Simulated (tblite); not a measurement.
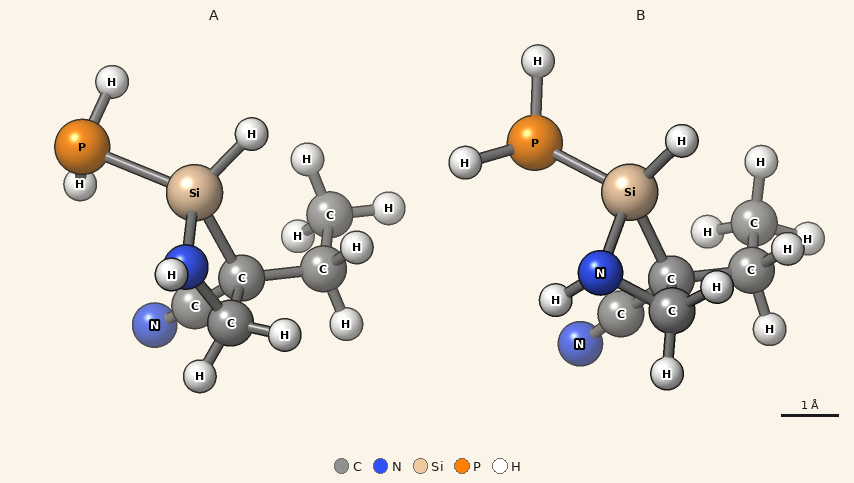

Two geometries of C₅H₁₁N₂PSi, drawn at one scale. One is the start of a relaxation, the other its converged end. A ball-and-stick model, seen from a free direction.

The calculation used tblite, GFN2-xTB geometry optimisation, gas phase. 

**Which geometry has the lower energy?**

Structure A is the relaxed one. An H atom moves most after the best rigid fit: 2.31 Å. Largest moves by element: H 2.31 Å, P 0.72 Å, N 0.43 Å, C 0.38 Å, Si 0.17 Å. Some distances before and after: C–Si 1.858 → 1.951 Å, H–P 1.445 → 1.383 Å, N–Si 1.771 → 1.716 Å, H–N 1.053 → 1.006 Å. Bond angles that change, for instance: Si–N–H 110.0° → 137.2°, Si–P–H 113.6° → 95.4°, H–P–H 107.7° → 92.9°. Among other motions, torsion angles change about C–C by about 30°, C–Si by about 20°, C–C by about 20°. The energy falls by 198.8 kJ/mol in 257 geometry steps.

Run time: the GFN2-xTB geometry optimisation behind this (20 atoms in its input) took 5.9 s of wall time on one thread of Intel Xeon at 2.7 GHz, with a peak memory of 0.18 GiB. The host was shared with other jobs.
